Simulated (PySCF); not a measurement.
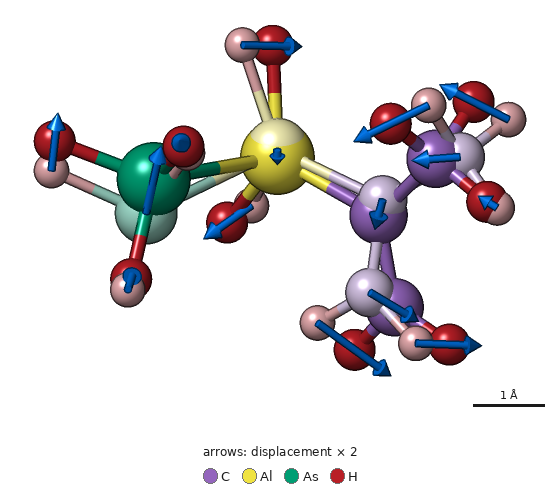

A relaxation of C3H10AlAs. The starting structure is drawn faded, the final one solid; blue arrows show the displacements, 2 times their true length. The two geometries are superimposed by the best rigid fit.

Style: ball-and-stick. Shown at a tilt.

The start comes from GFN2-xTB. Its atoms were then displaced at random by about 0.01 Å.

Computed with PBE0-D3(BJ)/def2-SVP geometry optimisation, gas phase (PySCF). 

Question: What did the optimiser do to the structure, and how much energy did it gain?

Answer: After 17 geometry steps the energy has fallen by 50.6 kJ/mol. The largest move after the best rigid fit is that of an H atom, 0.72 Å. By element the largest moves are H 0.72 Å, As 0.59 Å, C 0.46 Å, Al 0.13 Å. Near-neighbour distances that change, for instance: Al–H 1.554 → 1.600 Å, Al–As 2.610 → 2.646 Å, C–H 1.066 → 1.097 Å, Al–C 2.012 → 1.982 Å. Bond angles that change, for instance: Al–As–H 87.8° → 116.4°, Al–As–H 141.0° → 115.7°, C–C–Al 103.3° → 117.7°. Among other motions, groups turn about Al–C by about 30°.

Run time: the PBE0-D3(BJ)/def2-SVP geometry optimisation behind this (15 atoms in its input) took 2.4 min of wall time on one thread of Intel Xeon Platinum 8488C, with a peak memory of 0.56 GiB. The host was shared, so the time is rough.
